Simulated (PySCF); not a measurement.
# C2H5FOSi (SMILES CC(=O)[SiH2]F): what the fields show

```xyz
10

C    -1.4832    0.0900    0.1492
C    -0.2386   -0.0618   -0.6735
O    -0.2468   -0.1933   -1.8786
Si    1.5125   -0.0660    0.1218
F     1.3971    0.1585    1.7324
H    -1.5268   -0.7044    0.9125
H    -2.3737    0.0510   -0.4936
H    -1.4516    1.0446    0.7001
H     2.1507   -1.3852   -0.1340
H     2.3085    1.0464   -0.4611
```

Geometry: PBE0-D3(BJ)/def2-SVP.

All numbers below come from PySCF 2.14.0, PBE0/pcSseg-1, SCF density, gas phase, non-relativistic.

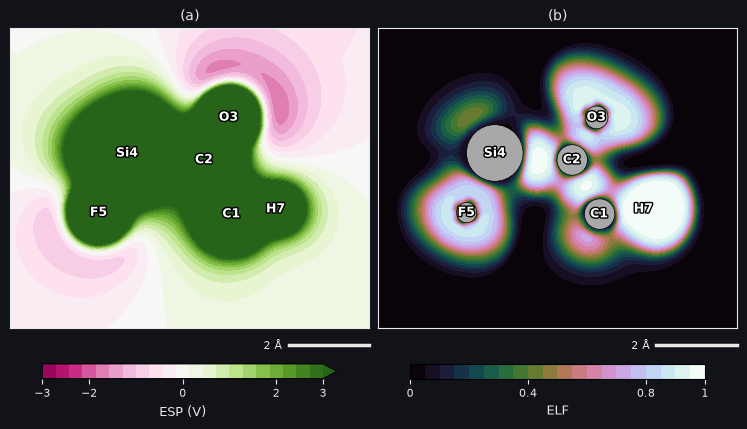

Figure 1. (a) molecular electrostatic potential; (b) ELF on the plane of atoms C1, C2 and O3. Grey discs cover the atomic cores in the ELF map.

**Interpret the plot.**

Atoms in the plane: C, O, Si, F and H. C–O (1.21 Å): the ELF peaks at about 0.85 between the atoms; a short, multiple covalent bond. C–C (1.50 Å): the ELF peaks at about 0.95 between the atoms: localised, covalent bonding. Si–F (1.63 Å): the ELF peaks at about 0.85 in the valence shell of F, 0.6 Å from its nucleus, and is about 0.55 at the midpoint. C–Si (1.92 Å): the ELF peaks at about 1 between the atoms: a covalent bond. C–H (1.10 Å): the ELF climbs to about 1 towards the hydrogen, as it does in any bond to H: an ordinary covalent bond to hydrogen. The ELF also peaks beside F5 and O3, away from the bonds: lone-pair regions. In this plane, outside the dense part of the molecule, the potential is most negative (−1.8 V) near O3.

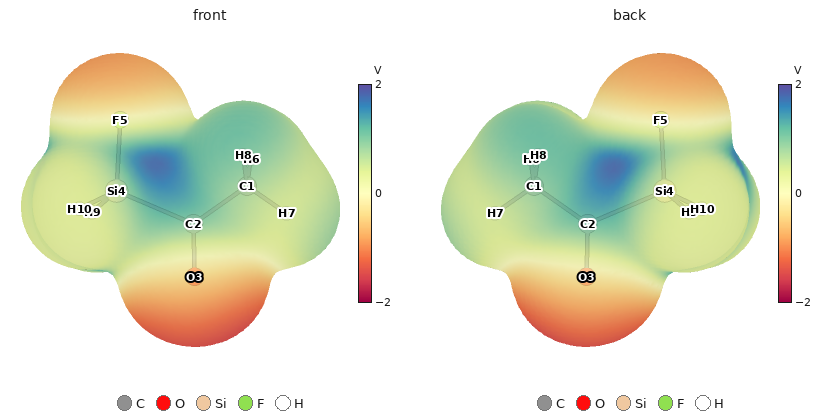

Figure 2. The molecular electrostatic potential painted on the density surface at 0.002 e/bohr³, seen from the front and from behind; the colour scale runs from red (negative) to blue (positive).

**Where is the surface potential most negative and most positive?**

The most negative region (about −1.4 V) lies over O3, the most positive (about +1.7 V) over Si4. O3 is a likely acceptor of a hydrogen bond.

Run time: the PBE0/pcSseg-1 NMR shielding run behind this (10 atoms in its input) took 41 s of wall time on one thread of Intel Xeon at 2.5 GHz, with a peak memory of 0.58 GiB. The host was shared with other jobs, which can slow a run.
